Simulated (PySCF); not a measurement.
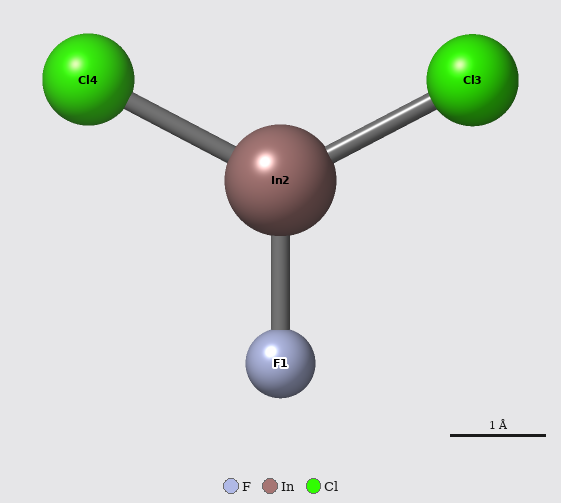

*The structure as given in the input (ball-and-stick view, seen on its broad side; atoms are numbered from 1 in the order of the input). Sticks mark near contacts.*

Run report: InCl2F, excited-state calculation

InCl2F, SMILES [F][In]([Cl])[Cl], computed with CIS/STO-3G, RHF (PySCF 2.14.0).

The geometry comes from this level: PBE0-D4/def2-TZVP.

## What the program printed
```
converged SCF energy = -6690.26239325269
Final energy -6690.262393252692
Excitation energies (eV)
[7.58358135 7.59025292 8.02070151]

** Singlet excitation energies and oscillator strengths **
state   eV      nm      f
  1    7.5836    163.5   0.03366
  2    7.5903    163.3   0.00965
  3    8.0207    154.6   0.00474
```

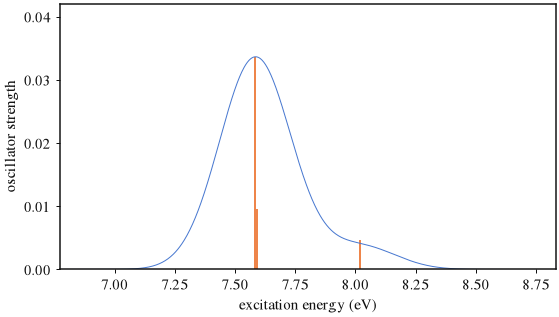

*Computed excitations as sticks (degenerate states added up, dark ones marked on the axis), with a Gaussian envelope of 0.35 eV full width at half maximum, scaled to the tallest.*

Of the 3 states the lowest lies at 7.58 eV (f = 0.034); the strongest line is at 7.58 eV, or 163 nm (f = 0.034).

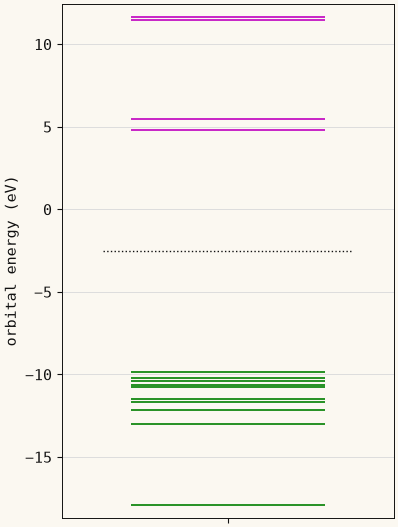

*Orbital energies near the frontier (SCF reference); the dotted line parts filled from empty levels, and levels within 0.02 eV of each other stand side by side.*

Highest filled −9.86 eV, lowest empty 4.81 eV, 14.67 eV apart.

The run was set up as follows.

## Input (run.py)
```python
# [F][In]([Cl])[Cl]
from pyscf import gto, scf, tdscf

system = gto.M(
    atom='''
F        0.230900       0.992100       1.678900
In       0.019100       0.009200       0.035600
Cl       1.200200      -1.933300      -0.195800
Cl      -1.394700       0.871700      -1.539000
''',
    verbose=3,
    max_memory=1860,
    basis='sto-3g',
)

hf = scf.RHF(system)
hf.conv_tol = 1e-10
hf.kernel()
if not hf.converged:
    hf = hf.newton().run(hf.mo_coeff, hf.mo_occ)

energy = hf.e_tot
print('Final energy', energy)

td = tdscf.TDA(hf)
td.nstates = 3
td.kernel()
td.analyze()
roots = td.e * 27.211386
osc = td.oscillator_strength()
print('state   eV      nm      f')
for i, (w, f) in enumerate(zip(roots, osc), 1):
    print('%3d %9.4f %8.1f %9.5f' % (i, w, 1239.842 / w, f))
```

Launch command:
```bash
OMP_NUM_THREADS=1 python run.py
```

## Summary

```csv
quantity,value
outcome,converged
total energy,−6690.262393 hartree
basis functions,50
HOMO of the SCF reference,−9.86 eV
LUMO of the SCF reference,4.81 eV
lowest excitation,7.58 eV
hardware,"1 thread of Arm Neoverse V1, 24 GiB of memory available, shared host"
wall time,1.8 s
peak memory,0.12 GiB
```

Also noted for this run: no relativistic term for heavy atoms.
